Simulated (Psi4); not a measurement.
Single-point calculation of AlBH4O

AlBH4O, computed with HF/pcSseg-1, RHF (Psi4 1.11).

The geometry comes from this level: GFN2-xTB.

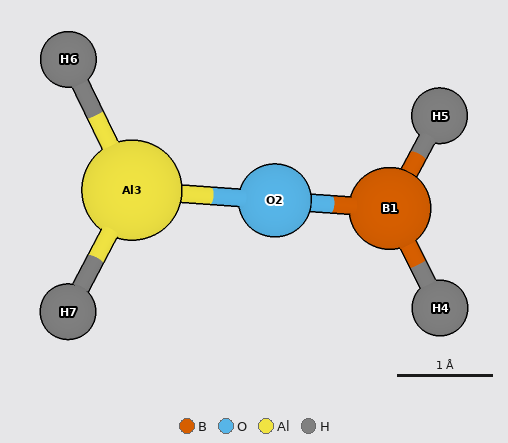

*The structure as given in the input (ball-and-stick view, seen at a tilt; atoms are numbered from 1 in the order of the input). Sticks mark near contacts.*

Bond lengths as drawn: Al–H 1.53 Å, Al–O 1.66 Å, B–H 1.18 Å and B–O 1.34 Å.

**Input (albh4o.inp)**
```
memory 1600 MB

molecule molecule1 {
  0 1
  B     -2.34286355     0.87021888    -1.42683771
  O     -0.28536754     0.10393494    -0.17534769
  Al     2.27388855    -0.84502883     1.38343070
  H     -3.25422177    -0.45988375    -2.95825286
  H     -3.21635166     2.86584526    -0.98110801
  H      3.43862125     0.91986199     3.36650930
  H      3.38629473    -3.45494848     0.79160627
  units au
  symmetry c1
}

set reference rhf
set e_convergence 1e-07

e_tot, wfn = energy('hf/pcSseg-1', return_wfn=True)
```

Run as:
```bash
psi4 -n 1 albh4o.inp albh4o.out
```

**Log**
```
Psi4 1.11 release

   => Loading Basis Set <=

    Name: PCSSEG-1
    Role: ORBITAL
    Keyword: BASIS

         ---------------------------------------------------------
                                   SCF
                              RHF Reference
                        1 Threads,   1525 MiB Core
         ---------------------------------------------------------

  ==> Geometry <==

    Molecular point group: c1
    Full point group: C1

    Geometry (in Bohr), charge = 0, multiplicity = 1:

       Center              X                  Y                   Z               Mass
    ------------   -----------------  -----------------  -----------------  -----------------
         B           -2.883263182041     1.071666139233    -1.754920385442    11.009305360000
         O           -0.825767172041     0.305382199233    -0.503430365442    15.994914619570
         AL           1.733488917959    -0.643581570767     1.055348024558    26.981538530000
         H           -3.794621402041    -0.258436490767    -3.286335535442     1.007825032230
         H           -3.756751292041     3.067292519233    -1.309190685442     1.007825032230
         H            2.898221617959     1.121309249233     3.038426624558     1.007825032230
         H            2.845895097959    -3.253501220767     0.463523594558     1.007825032230

  Running in c1 symmetry.

  Rotational constants: A =      2.93215  B =      0.17435  C =      0.16457 [cm^-1]
  Rotational constants: A =  87903.77691  B =   5226.89123  C =   4933.53781 [MHz]
  Nuclear repulsion =   86.754310950820908

  Charge       = 0
  Multiplicity = 1
  Electrons    = 30
  Nalpha       = 15
  Nbeta        = 15

  ==> Algorithm <==

  SCF Algorithm Type is DF.
  DIIS enabled.
  MOM disabled.
  Fractional occupation disabled.
  Guess Type is SAD.
  Energy threshold   = 1.00e-07
  Density threshold  = 1.00e-06
  Integral threshold = 1.00e-12

  ==> Primary Basis <==

  Basis Set: PCSSEG-1
    Blend: PCSSEG-1
    Number of shells: 36
    Number of basis functions: 78
    Number of Cartesian functions: 81
    Spherical Harmonics?: true
    Max angular momentum: 2

   => Loading Basis Set <=

    Name: (PCSSEG-1 AUX)
    Role: JKFIT
    Keyword: DF_BASIS_SCF

  ==> Integral Setup <==

  DFHelper Memory: AOs need 0.018 GiB; user supplied 1.118 GiB.
  SCF_SUBTYPE=INCORE selected. In-core MEM_DF algorithm will be used.
  Using in-core AOs.

  ==> MemDFJK: Density-Fitted J/K Matrices <==

    J tasked:                   Yes
    K tasked:                   Yes
    wK tasked:                   No
    Memory [MiB]:              1144
    Algorithm:                 Core
    Schwarz Cutoff:           1E-12
    Mask sparsity (%):       3.7147
    Fitting Condition:        1E-10

   => Auxiliary Basis Set <=

  Basis Set: (PCSSEG-1 AUX)
    Blend: DEF2-UNIVERSAL-JKFIT
    Number of shells: 112
    Number of basis functions: 352
    Number of Cartesian functions: 417
    Spherical Harmonics?: true
    Max angular momentum: 4

  Minimum eigenvalue in the overlap matrix is 8.4691015854E-03.
  Reciprocal condition number of the overlap matrix is 1.8844656903E-03.
    Using symmetric orthogonalization.

  ==> Pre-Iterations <==

  SCF Guess: Superposition of Atomic Densities via on-the-fly atomic UHF (no occupation information).

   -------------------------
    Irrep   Nso     Nmo
   -------------------------
     A         78      78
   -------------------------
    Total      78      78
   -------------------------

  ==> Iterations <==

                           Total Energy        Delta E     RMS |[F,P]|

   @DF-RHF iter SAD:  -342.62484252682157   -3.42625e+02   0.00000e+00
   @DF-RHF iter   1:  -343.75622815311363   -1.13139e+00   6.19971e-03 DIIS/ADIIS
   @DF-RHF iter   2:  -343.80091300620393   -4.46849e-02   4.35847e-03 DIIS/ADIIS
   @DF-RHF iter   3:  -343.83965732918699   -3.87443e-02   3.11247e-04 DIIS/ADIIS
   @DF-RHF iter   4:  -343.84000896659188   -3.51637e-04   4.44959e-05 DIIS
   @DF-RHF iter   5:  -343.84001827305605   -9.30646e-06   8.10140e-06 DIIS
   @DF-RHF iter   6:  -343.84001874042684   -4.67371e-07   1.64163e-06 DIIS
   @DF-RHF iter   7:  -343.84001876517425   -2.47474e-08   3.35486e-07 DIIS
  Energy and wave function converged.

  ==> Post-Iterations <==

    Orbital Energies [Eh]
    ---------------------

    Doubly Occupied:

       1A    -58.494276     2A    -20.539848     3A     -7.611576
       4A     -4.897335     5A     -3.220862     6A     -3.220279
       7A     -3.218126     8A     -1.333970     9A     -0.758693
      10A     -0.600186    11A     -0.595414    12A     -0.541649
      13A     -0.525590    14A     -0.452993    15A     -0.412646

    Virtual:

      16A      0.049650    17A      0.119870    18A      0.122681
      19A      0.137289    20A      0.177163    21A      0.239791
      22A      0.265040    23A      0.273666    24A      0.336731
      25A      0.351070    26A      0.354785    27A      0.409948
      28A      0.425844    29A      0.441657    30A      0.514040
      31A      0.665055    32A      0.721845    33A      0.758342
      34A      0.821436    35A      0.826449    36A      0.864818
      37A      0.939093    38A      1.020875    39A      1.158744
      40A      1.183707    41A      1.250653    42A      1.311539
      43A      1.559756    44A      1.702826    45A      1.764240
      46A      1.836416    47A      1.836909    48A      1.964137
      49A      2.045993    50A      2.214701    51A      2.220147
      52A      2.231274    53A      2.281533    54A      2.356793
      55A      2.385494    56A      2.457688    57A      2.510376
      58A      2.517813    59A      2.526539    60A      2.545116
      61A      2.547922    62A      2.616314    63A      2.725594
      64A      2.760464    65A      2.847539    66A      2.906935
      67A      2.920402    68A      3.021039    69A      3.131736
      70A      3.566593    71A      3.800621    72A      3.843571
      73A      6.099727    74A      6.209967    75A      6.679497
      76A     12.638823    77A     12.705318    78A     12.754134

    Final Occupation by Irrep:
              A
    DOCC [    15 ]
    NA   [    15 ]
    NB   [    15 ]

  @DF-RHF Final Energy:  -343.84001876517425

   => Energetics <=

    Nuclear Repulsion Energy =             86.7543109508209085
    One-Electron Energy =                -648.3417212054372385
    Two-Electron Energy =                 217.7473914894420375
    Total Energy =                       -343.8400187651742499

Computation Completed

Properties will be evaluated at   0.000000,   0.000000,   0.000000 [a0]

Properties computed using the SCF density matrix

 Multipole Moments:

 ------------------------------------------------------------------------------------
     Multipole            Electronic (a.u.)      Nuclear  (a.u.)        Total (a.u.)
 ------------------------------------------------------------------------------------

 L = 1.  Multiply by 2.5417464519 to convert [e a0] to [Debye]
 Dipole X            :          0.5256226           -0.2943533            0.2312693
 Dipole Y            :         -0.1970849            0.1114919           -0.0855929
 Dipole Z            :          0.3151060           -0.1760965            0.1390094
 Magnitude           :                                                    0.2830817

 ------------------------------------------------------------------------------------

	total time  =          1 seconds =       0.02 minutes

    Psi4 run time: 0:00:01.04
```

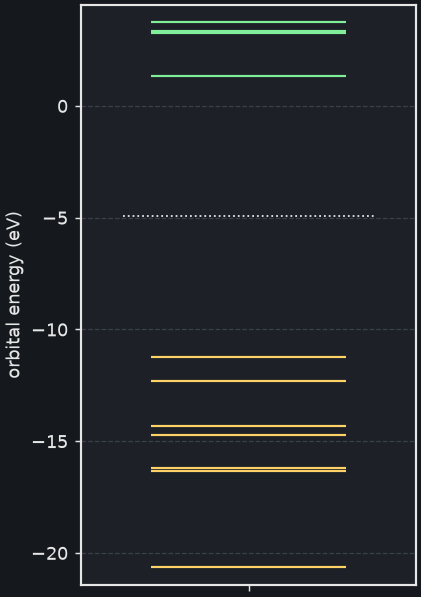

*Orbital energies near the frontier; the dotted line parts filled from empty levels, and levels within 0.02 eV of each other stand side by side.*

Highest filled −11.23 eV, lowest empty 1.35 eV, 12.58 eV apart.

**Key numbers**

```csv
quantity,value
outcome,converged
total energy,−343.840019 hartree
basis functions,78
HOMO,−11.23 eV
LUMO,1.35 eV
dipole moment,0.72 D
hardware,"1 thread of Intel Xeon (Granite Rapids), 16 GiB of memory available, shared host"
wall time,2.2 s
peak memory,0.2 GiB
```

**Remarks**

Settings chosen away from the usual ones: e_convergence set to 1e-07.
